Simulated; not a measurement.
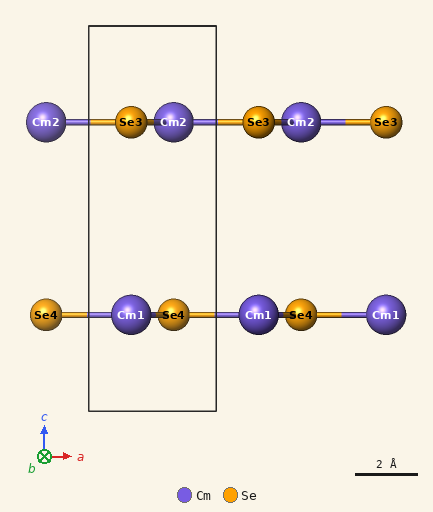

Starting structure of solid CmSe (built on the hBN type) (coarse preliminary run). The picture is a ball-and-stick view of the cell of the calculation, repeated 2 × 1 × 1 with one cell outlined, seen along the b axis.

Case: volume 63.070 Å^3/atom.

Level of theory: DFT PBEsol, scalar-relativistic, plane waves, PAW.

Input
```yaml
crystal:
  lattice:
    - [4.8108231935, 0.0, 0.0]
    - [-2.4054115967, 4.1662950987, 0.0]
    - [0.0, 0.0, 12.5867228075]
  atoms:
    - { symbol: Cm, position: [0.3333333333, 0.6666666667, 0.25], spin: 6.98 }
    - { symbol: Cm, position: [0.6666666667, 0.3333333333, 0.75], spin: 6.98 }
    - { symbol: Se, position: [0.3333333333, 0.6666666667, 0.75] }
    - { symbol: Se, position: [0.6666666667, 0.3333333333, 0.25] }
basis:
  ecutwfc: 420
  ecutrho_ratio: 4
kpoints:
  mp_grid: { grid: [4, 4, 2] }
hamiltonian:
  xc: pbesol
scf:
  occupations: { method: gaussian, width: 0.05 }
output:
  forces: true
  stress: true
  eigenvalues: true
  populations: true
magnetization:
  spin_polarized: true
relax:
  f_tol: 0.01
  max_steps: 40
  cell: { stress_tol: 0.1, fix: [volume] }
```

Question: What does the optimiser find from here?

Answer: The energy falls by 0.3 meV per atom in 1 accepted move (2 points after the start). All forces vanish by symmetry, so only the cell relaxes. Pressure: −0.38 GPa at the start and −0.52 GPa at the end. The SCF was repeated once at an unchanged geometry on a basis and grid sized afresh for the cell, which shifted the energy by less than 0.05 meV per atom at most. The atoms keep their places relative to the cell (all moves are under 0.005 Å). The drawn cell changes at constant volume: a = b 4.811 → 4.822 Å (+0.2 %), c 12.587 → 12.529 Å (−0.5 %). Near-neighbour distances that change, for instance: Cm1–Se4 2.778 → 2.784 Å. The space group stays P6_3/mmc (No. 194). The run may lie on a higher electronic state than the lowest, so the end point isn't shown to be the ground-state structure. The run took of the order of 110 core-seconds on a shared host.

History of the run:

```tsv
step	E − E(0), meV/atom	pressure, GPa	note
0	0.00	-0.38	
1	-0.29	-0.52	
2	-0.33	-0.52	same geometry, new basis
```

Final geometry:

```xyz
4
Lattice="4.8218 0.0000 0.0000 -2.4109 4.1758 0.0000 0.0000 0.0000 12.5293" Properties=species:S:1:pos:R:3 pbc="T T T"
Cm    0.0000    2.7839    3.1323
Cm    2.4109    1.3919    9.3970
Se    0.0000    2.7839    9.3970
Se    2.4109    1.3919    3.1323
```
